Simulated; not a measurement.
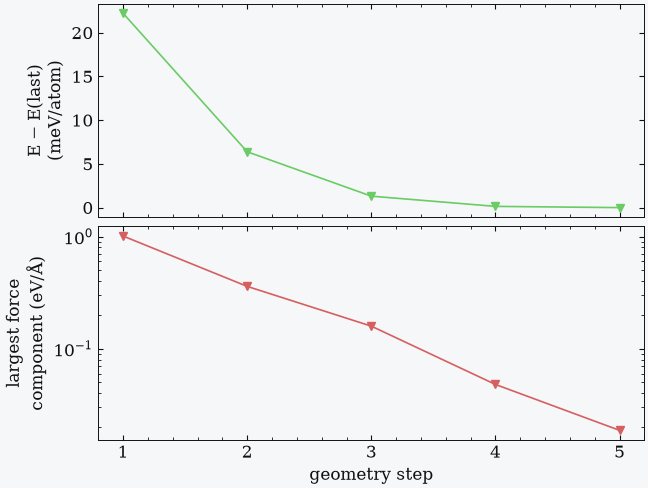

History of a geometry optimisation. Only the atoms move.

```
crystal:
  lattice:
    - [4.0593010146, 0.0, 0.0]
    - [-2.0296505073, 5.322998663, 0.0]
    - [0.0, 0.0, 25.1189253753]
  atoms:
    - { symbol: Si, position: [0.2863471043, 0.5726942087, 0.2985796521] }
    - { symbol: Si, position: [0.4317355217, 0.8634710435, 0.3686389036] }
    - { symbol: Cm, position: [0.7180826261, 0.4361652522, 0.3861537164], spin: 7.07 }
    - { symbol: Si, position: [0.0044297304, 0.0088594609, 0.4036685293] }
    - { symbol: Si, position: [0.1498181478, 0.2996362956, 0.4737277807] }
    - { symbol: Cm, position: [0.4361652522, 0.8723305043, 0.4912425936], spin: 7.07 }
    - { symbol: Si, position: [0.7225123565, 0.445024713, 0.5087574064] }
    - { symbol: Si, position: [0.8679007739, 0.7358015478, 0.5788166579] }
    - { symbol: Cm, position: [0.1542478783, 0.3084957565, 0.5963314707], spin: 7.07 }
    - { symbol: Si, position: [0.4405949826, 0.8811899652, 0.6138462836] }
    - { symbol: Si, position: [0.5859834, 0.1719668, 0.683905535] }
    - { symbol: Cm, position: [0.8723305043, 0.7446610087, 0.7014203479], spin: 7.07 }
basis:
  ecutwfc: 420
kpoints:
  mp_grid: { grid: [9, 7, 1] }
hamiltonian:
  xc: pbe
scf:
  occupations: { method: gaussian, width: 0.1 }
  lower_state_search: "off"
output:
  forces: true
  eigenvalues: true
  populations: true
magnetization:
  spin_polarized: true
relax:
  adjacent_minimum: "off"
  f_tol: 0.02
  max_steps: 60
efield:
  axis: 3
  dipole_correction: true
  ramp_width: 0.04
checkpoint:
  read: start.run
  write: ck
  compress: false
  write_wavefunctions: false
  write_every: 100000
```

Command:
```bash
dft run input.yaml --threads 4 --pin off --max-ram 7168MiB --backend cpu --events-out ev --progress --plain --runs-dir out
```

How did it end, and what did it gain?

The optimisation met its thresholds at geometry 5, counting the start as the first. The energy fell by about 22 meV/atom from the first step to the last. The largest force component goes from about 1 eV/Å at the start to 0.019 eV/Å at the end.

The electronic state followed here needn't be the lowest one.

Cost: the PBE relaxation behind this (12 atoms in its input) took 15 min on 4 threads of Arm Neoverse N1, with a peak memory of 2.8 GiB. The host was shared, and the program was a development build.
